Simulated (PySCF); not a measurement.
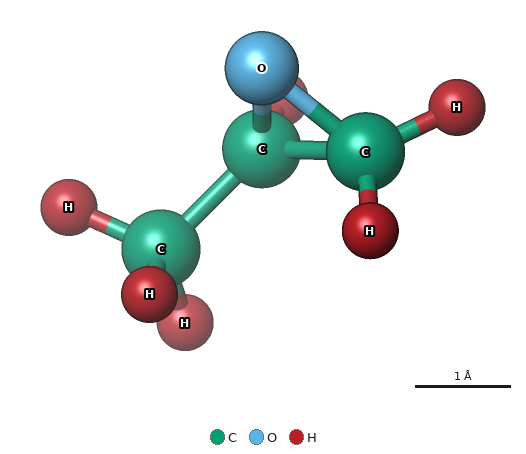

*The structure as given in the input (ball-and-stick view, seen at a tilt).*

Run report: C3H6O, excited-state calculation

C3H6O (propylene oxide), computed with TDDFT B3LYP/def2-SVPD, vertical, gas phase, core orbitals frozen in the response (PySCF 2.14.0).

The geometry comes from this level: PBE0-D3(BJ)/def2-SVP.

The input
```
{"job": {"kind": "uv", "xc": "B3LYP", "basis": "def2-SVPD", "nstates": 6, "ntriplets": 0}, "charge": 0, "multiplicity": 1}
C     -1.209217    -0.207952     0.234831
C      0.027013     0.409143    -0.347826
C      1.366401    -0.119615    -0.084256
O      0.905826     1.050358     0.553527
H     -0.972301    -0.739703     1.167707
H     -1.662981    -0.919544    -0.472185
H     -1.957733     0.566214     0.463518
H     -0.119044     0.956025    -1.291547
H      1.477136    -1.003220     0.558889
H      2.166860     0.019311    -0.822919
```

The first line tells a small driver script what to run in PySCF; the rest is the geometry in Å.

Launched with:
```bash
OMP_NUM_THREADS=1 python <driver script> task.json out
```

Output
```
coarse grid: 8064 points
cycle   1  E = -192.8711811349  dE =  4.484e-01  |g| = 5.710e-01  |ddm| = 4.237e+00
cycle   2  E = -192.7230393085  dE =  1.481e-01  |g| = 1.046e+00  |ddm| = 1.535e+00
cycle   3  E = -192.9377853912  dE = -2.147e-01  |g| = 1.013e-01  |ddm| = 9.700e-01
cycle   4  E = -192.9398027240  dE = -2.017e-03  |g| = 3.638e-02  |ddm| = 1.527e-01
cycle   5  E = -192.9401222364  dE = -3.195e-04  |g| = 5.575e-03  |ddm| = 4.885e-02
cycle   6  E = -192.9401281476  dE = -5.911e-06  |g| = 2.156e-03  |ddm| = 1.007e-02
final grid: 77064 points
cycle   7  E = -192.9812132873  dE = -2.328e-05  |g| = 5.822e-03  |ddm| = 6.977e-02
cycle   8  E = -192.9812042440  dE =  9.043e-06  |g| = 8.719e-03  |ddm| = 1.640e-02
cycle   9  E = -192.9812211346  dE = -1.689e-05  |g| = 1.087e-03  |ddm| = 9.508e-03
cycle  10  E = -192.9812213775  dE = -2.429e-07  |g| = 1.334e-04  |ddm| = 1.081e-03
cycle  11  E = -192.9812213802  dE = -2.646e-09  |g| = 7.012e-05  |ddm| = 2.287e-04
cycle  12  E = -192.9812213813  dE = -1.156e-09  |g| = 1.413e-05  |ddm| = 9.501e-05
cycle  13  E = -192.9812213814  dE = -4.650e-11  |g| = 1.503e-06  |ddm| = 2.478e-05
```

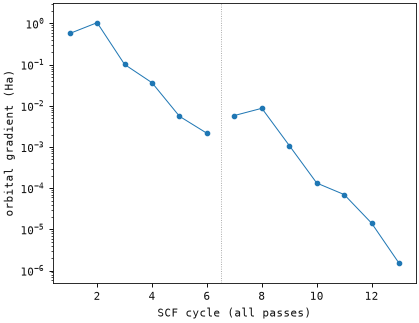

*Convergence of the self-consistent field: orbital gradient against the SCF cycle. The dotted line marks the change from a coarse to the final integration grid.*

The first 6 cycles use a coarse grid, the final grid takes over at cycle 7, and the field converges after 13 cycles in all.

```
converged SCF energy = -192.9812213814

Static polarisability (au): isotropic 40.672, principal 36.789 38.262 46.964

Singlet excitations
state   eV       nm        f      main configurations
  1   7.2978    169.9   0.01461   H->L 0.98
  2   7.8795    157.4   0.01308   H->L+2 0.59, H->L+1 0.22, H->L+3 0.16
  3   7.9401    156.1   0.03080   H->L+3 0.56, H->L+2 0.31, H->L+1 0.08
  4   7.9547    155.9   0.02081   H->L+1 0.66, H->L+3 0.23
  5   8.0586    153.9   0.01210   H-1->L 0.96
  6   8.5836    144.4   0.00404   H->L+5 0.51, H->L+4 0.36
```

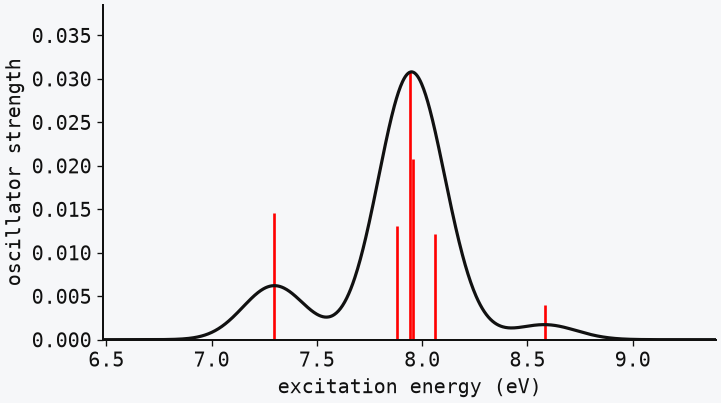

*Computed excitations as sticks (degenerate states added up, dark ones marked on the axis), with a Gaussian envelope of 0.35 eV full width at half maximum, scaled to the tallest.*

Of the 6 states the lowest lies at 7.30 eV (f = 0.015); the strongest line is at 7.94 eV, or 156 nm (f = 0.031).

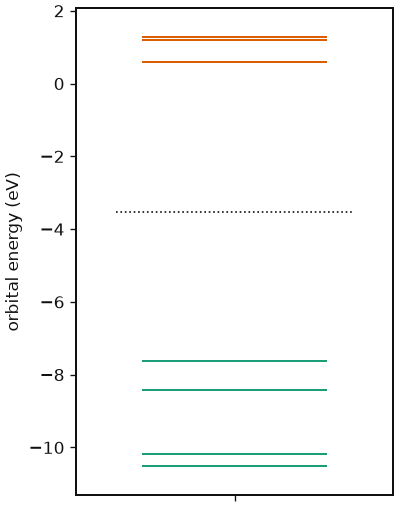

*Orbital energies near the frontier; the dotted line parts filled from empty levels, and levels within 0.02 eV of each other stand side by side.*

Highest filled −7.63 eV, lowest empty 0.60 eV, 8.23 eV apart.

Key numbers

- outcome: converged
- total energy: −192.981221 hartree
- HOMO: −7.63 eV
- LUMO: 0.60 eV
- dipole moment: 1.97 D
- mean polarisability: 40.67 a.u.
- lowest excitation: 7.30 eV
- hardware: 1 CPU thread, shared host
- wall time: 6.6 s
- peak memory: 0.54 GiB

Hardware: one thread of Arm Neoverse V2. The machine was shared with other jobs.
